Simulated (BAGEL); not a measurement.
# C4H6 (SMILES C1[C@H]2C[C@@H]12): levels of theory compared

Aim: a comparison of 3 runs (HF/STO-3G, HF/3-21G, HF/6-31G*) of C4H6. 

Program for the calculation: BAGEL 1.2.2.

1 further run of the same task is left out (set aside as unsound or not needed).

## 1. The molecule

C4H6 has 10 atoms, charge 0, and is taken as a singlet. As SMILES, `C1[C@H]2C[C@@H]12`. The C2–H7 distance was set to 1.603 Å, away from the relaxed value. At this shape a bond of the SMILES string is far longer than usual.

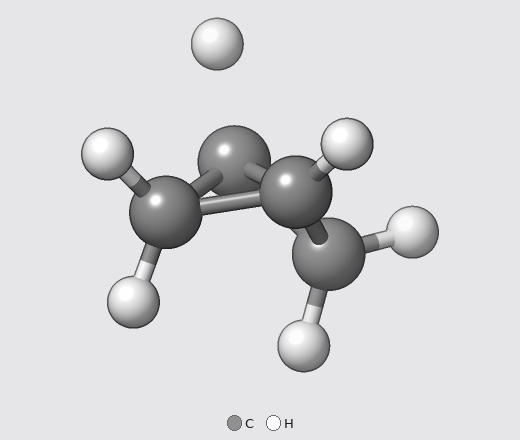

Viewed from a chosen angle; carbon grey, hydrogen white.

## 2. The energy at HF/STO-3G (density fitting with qzvpp-jkfit) (run 1)

input.json

```json
{ "bagel" : [

{
  "title" : "molecule",
  "basis" : "sto-3g",
  "df_basis" : "qzvpp-jkfit",
  "angstrom" : "true",
  "geometry" : [
    { "atom" : "C", "xyz" : [       0.918460,      -0.930635,      -0.359073 ] },
    { "atom" : "C", "xyz" : [      -0.318420,      -0.125525,      -0.118513 ] },
    { "atom" : "C", "xyz" : [      -0.106880,       0.057415,       1.350417 ] },
    { "atom" : "C", "xyz" : [       0.985990,       0.368795,       0.378107 ] },
    { "atom" : "H", "xyz" : [       1.058510,      -1.854755,       0.191617 ] },
    { "atom" : "H", "xyz" : [       1.314180,      -0.962725,      -1.367203 ] },
    { "atom" : "H", "xyz" : [      -1.439200,       0.438750,      -1.116520 ] },
    { "atom" : "H", "xyz" : [      -0.014580,      -0.821065,       1.980417 ] },
    { "atom" : "H", "xyz" : [      -0.605890,       0.887775,       1.835197 ] },
    { "atom" : "H", "xyz" : [       1.570050,       1.249205,       0.219477 ] }
  ]
},

{ "title" : "hf" },

{ "title" : "print", "file" : "orbitals.molden", "orbitals" : "true" }

]}
```

Launch:

```
$ BAGEL_NUM_THREADS=1 BAGEL input.json > input.out
```

Standard output:

```text
* using 1 threads per process

  ===============================================================
  ===============================================================

  *** Geometry ***

  { "atom" : "C", "xyz" : [      1.735638,     -1.758645,     -0.678550 ] },
  { "atom" : "C", "xyz" : [     -0.601727,     -0.237208,     -0.223957 ] },
  { "atom" : "C", "xyz" : [     -0.201974,      0.108499,      2.551918 ] },
  { "atom" : "C", "xyz" : [      1.863251,      0.696922,      0.714519 ] },
  { "atom" : "H", "xyz" : [      2.000294,     -3.504979,      0.362104 ] },
  { "atom" : "H", "xyz" : [      2.483440,     -1.819287,     -2.583639 ] },
  { "atom" : "H", "xyz" : [     -2.719694,      0.829117,     -2.109917 ] },
  { "atom" : "H", "xyz" : [     -0.027552,     -1.551588,      3.742446 ] },
  { "atom" : "H", "xyz" : [     -1.144966,      1.677652,      3.468020 ] },
  { "atom" : "H", "xyz" : [      2.966965,      2.360655,      0.414751 ] },

  Number of auxiliary basis functions:      408

  Since a DF basis is specified, we compute 2- and 3-index integrals:
    o Being stored without compression. Storage requirement is 0.002 GB

  Number of basis functions:       26
  Number of electrons      :       30

    * METHOD: MOLECULE                             0.08

  *** RHF ***

  === Nuclear Repulsion ===
   115.0986224171

      * DIIS with orbital gradients will be used.

  === RHF iteration (sto-3g) ===
      0       -152.84859632          0.01031381           0.01
      1       -152.88050297          0.00278433           0.00
      2       -152.88308881          0.00058625           0.00
      3       -152.88319674          0.00009122           0.00
      4       -152.88319962          0.00003708           0.00
      5       -152.88320007          0.00000872           0.00
      6       -152.88320011          0.00000348           0.00
      7       -152.88320011          0.00000110           0.00
      8       -152.88320011          0.00000019           0.00
      9       -152.88320011          0.00000007           0.00
     10       -152.88320011          0.00000002           0.00
     11       -152.88320011          0.00000001           0.00
    * SCF iteration converged.

    * Permanent dipole moment:
           (    0.026026,    -0.195315,     0.128479) a.u.

    * METHOD: HF                                   0.09

    * METHOD: PRINT                                0.00

  ===============================================================
```

Run time: 0.46 s. Hardware: 1 thread of Intel Xeon 6975P-C (Granite Rapids), shared host; peak memory 0.078 GiB.

## 3. A single-point energy at HF/3-21G (density fitting with qzvpp-jkfit) (run 2)

calc.json

```json
{ "bagel": [

{
  "title": "molecule",
  "basis": "3-21g",
  "df_basis": "qzvpp-jkfit",
  "angstrom": "true",
  "geometry": [
    { "atom": "C", "xyz": [       0.918460,      -0.930635,      -0.359073 ] },
    { "atom": "C", "xyz": [      -0.318420,      -0.125525,      -0.118513 ] },
    { "atom": "C", "xyz": [      -0.106880,       0.057415,       1.350417 ] },
    { "atom": "C", "xyz": [       0.985990,       0.368795,       0.378107 ] },
    { "atom": "H", "xyz": [       1.058510,      -1.854755,       0.191617 ] },
    { "atom": "H", "xyz": [       1.314180,      -0.962725,      -1.367203 ] },
    { "atom": "H", "xyz": [      -1.439200,       0.438750,      -1.116520 ] },
    { "atom": "H", "xyz": [      -0.014580,      -0.821065,       1.980417 ] },
    { "atom": "H", "xyz": [      -0.605890,       0.887775,       1.835197 ] },
    { "atom": "H", "xyz": [       1.570050,       1.249205,       0.219477 ] }
  ]
},

{
  "title": "hf"
},

{
  "title": "print",
  "file": "orbitals.molden",
  "orbitals": "true"
}

]}
```

Launch:

```
$ BAGEL_NUM_THREADS=1 BAGEL calc.json > calc.out
```

Standard output:

```text
* using 1 threads per process

  ===============================================================
  ===============================================================

  *** Geometry ***

  { "atom" : "C", "xyz" : [      1.735638,     -1.758645,     -0.678550 ] },
  { "atom" : "C", "xyz" : [     -0.601727,     -0.237208,     -0.223957 ] },
  { "atom" : "C", "xyz" : [     -0.201974,      0.108499,      2.551918 ] },
  { "atom" : "C", "xyz" : [      1.863251,      0.696922,      0.714519 ] },
  { "atom" : "H", "xyz" : [      2.000294,     -3.504979,      0.362104 ] },
  { "atom" : "H", "xyz" : [      2.483440,     -1.819287,     -2.583639 ] },
  { "atom" : "H", "xyz" : [     -2.719694,      0.829117,     -2.109917 ] },
  { "atom" : "H", "xyz" : [     -0.027552,     -1.551588,      3.742446 ] },
  { "atom" : "H", "xyz" : [     -1.144966,      1.677652,      3.468020 ] },
  { "atom" : "H", "xyz" : [      2.966965,      2.360655,      0.414751 ] },

  Number of auxiliary basis functions:      408

  Since a DF basis is specified, we compute 2- and 3-index integrals:
    o Being stored without compression. Storage requirement is 0.008 GB

  Number of basis functions:       48
  Number of electrons      :       30

    * METHOD: MOLECULE                             0.08

  *** RHF ***

  === Nuclear Repulsion ===
   115.0986224171

      * DIIS with orbital gradients will be used.

  === RHF iteration (3-21g) ===
      0       -153.82769084          0.01788444           0.01
      1       -153.88764420          0.00482086           0.01
      2       -153.89350745          0.00208278           0.01
      3       -153.89446626          0.00022346           0.01
      4       -153.89448899          0.00010221           0.01
      5       -153.89449187          0.00002020           0.01
      6       -153.89449211          0.00000890           0.01
      7       -153.89449216          0.00000365           0.01
      8       -153.89449216          0.00000095           0.01
      9       -153.89449216          0.00000026           0.01
     10       -153.89449216          0.00000009           0.01
     11       -153.89449216          0.00000003           0.01
     12       -153.89449216          0.00000001           0.01
    * SCF iteration converged.

    * Permanent dipole moment:
           (   -0.097086,    -0.224966,     0.071724) a.u.

    * METHOD: HF                                   0.21

    * METHOD: PRINT                                0.00

  ===============================================================
```

Run time: 0.6 s. Hardware: 1 thread of Intel Xeon 6975P-C (Granite Rapids), shared host; peak memory 0.078 GiB.

## 4. The energy at HF/6-31G(d) (density fitting with qzvpp-jkfit, spherical functions) (run 3)

hf.json

```json
{ "bagel": [

{
  "title": "molecule",
  "basis": "6-31gs.json",
  "df_basis": "qzvpp-jkfit",
  "angstrom": "true",
  "geometry": [
    { "atom": "C", "xyz": [       0.918460,      -0.930635,      -0.359073 ] },
    { "atom": "C", "xyz": [      -0.318420,      -0.125525,      -0.118513 ] },
    { "atom": "C", "xyz": [      -0.106880,       0.057415,       1.350417 ] },
    { "atom": "C", "xyz": [       0.985990,       0.368795,       0.378107 ] },
    { "atom": "H", "xyz": [       1.058510,      -1.854755,       0.191617 ] },
    { "atom": "H", "xyz": [       1.314180,      -0.962725,      -1.367203 ] },
    { "atom": "H", "xyz": [      -1.439200,       0.438750,      -1.116520 ] },
    { "atom": "H", "xyz": [      -0.014580,      -0.821065,       1.980417 ] },
    { "atom": "H", "xyz": [      -0.605890,       0.887775,       1.835197 ] },
    { "atom": "H", "xyz": [       1.570050,       1.249205,       0.219477 ] }
  ]
},

{ "title": "hf" },

{ "title": "print", "file": "orbitals.molden", "orbitals": "true" }

]}
```

The basis set 6-31G* is read from a file made from the Basis Set Exchange's data (not shown).

Launch:

```
$ BAGEL_NUM_THREADS=1 BAGEL hf.json > hf.out
```

Standard output:

```text
* using 1 threads per process

  ===============================================================
  ===============================================================

  *** Geometry ***

  { "atom" : "C", "xyz" : [      1.735638,     -1.758645,     -0.678550 ] },
  { "atom" : "C", "xyz" : [     -0.601727,     -0.237208,     -0.223957 ] },
  { "atom" : "C", "xyz" : [     -0.201974,      0.108499,      2.551918 ] },
  { "atom" : "C", "xyz" : [      1.863251,      0.696922,      0.714519 ] },
  { "atom" : "H", "xyz" : [      2.000294,     -3.504979,      0.362104 ] },
  { "atom" : "H", "xyz" : [      2.483440,     -1.819287,     -2.583639 ] },
  { "atom" : "H", "xyz" : [     -2.719694,      0.829117,     -2.109917 ] },
  { "atom" : "H", "xyz" : [     -0.027552,     -1.551588,      3.742446 ] },
  { "atom" : "H", "xyz" : [     -1.144966,      1.677652,      3.468020 ] },
  { "atom" : "H", "xyz" : [      2.966965,      2.360655,      0.414751 ] },

  Number of auxiliary basis functions:      408

  Since a DF basis is specified, we compute 2- and 3-index integrals:
    o Being stored without compression. Storage requirement is 0.015 GB

  Number of basis functions:       68
  Number of electrons      :       30

    * METHOD: MOLECULE                             0.15

  *** RHF ***

  === Nuclear Repulsion ===
   115.0986224171

      * DIIS with orbital gradients will be used.

  === RHF iteration (6-31gs.json) ===
      0       -154.66992765          0.01743248           0.03
      1       -154.76185108          0.00782478           0.03
      2       -154.77927259          0.00237639           0.03
      3       -154.78111913          0.00034347           0.02
      4       -154.78117132          0.00014602           0.03
      5       -154.78118048          0.00002745           0.03
      6       -154.78118115          0.00001223           0.02
      7       -154.78118123          0.00000400           0.02
      8       -154.78118124          0.00000179           0.03
      9       -154.78118125          0.00000060           0.03
     10       -154.78118125          0.00000027           0.02
     11       -154.78118125          0.00000010           0.02
     12       -154.78118125          0.00000003           0.03
     13       -154.78118125          0.00000002           0.03
     14       -154.78118125          0.00000001           0.03
    * SCF iteration converged.

    * Permanent dipole moment:
           (   -0.155704,    -0.186937,     0.014568) a.u.

    * METHOD: HF                                   0.47

    * METHOD: PRINT                                0.01

  ===============================================================
```

It took 1 s on 1 thread of Intel Xeon 6975P-C (Granite Rapids), shared host; peak memory 0.081 GiB.

## 5. Overview of the runs

| run | level | energy (Eh) | dipole moment (D) | HOMO energy (eV) | LUMO energy (eV) | wall time |
| --- | --- | --- | --- | --- | --- | --- |
| 1 | HF/STO-3G (density fitting with qzvpp-jkfit) | -152.883200 | 0.60 | -8.46 | 8.25 | 0.46 s |
| 2 | HF/3-21G (density fitting with qzvpp-jkfit) | -153.894492 | 0.65 | -9.91 | 4.28 | 0.6 s |
| 3 | HF/6-31G* (density fitting with qzvpp-jkfit, spherical functions) | -154.781181 | 0.62 | -9.87 | 3.96 | 1 s |

## 6. What came out

| quantity | value |
| --- | --- |
| run 3: total energy | -154.78118 Eh |
| run 3: dipole moment | 0.62 D |
| run 3: HOMO energy | -9.87 eV |
| run 3: LUMO energy | 3.96 eV |
| run 3: HOMO–LUMO gap | 13.83 eV |

The dipole moment (its size) runs from 0.60 D (HF/STO-3G) to 0.65 D (HF/3-21G). The HOMO–LUMO gap runs from 13.83 eV (HF/6-31G*) to 16.71 eV (HF/STO-3G). In run 1 the basis is minimal, so the values are rough. All runs together took 2.1 s, the longest 1 s.
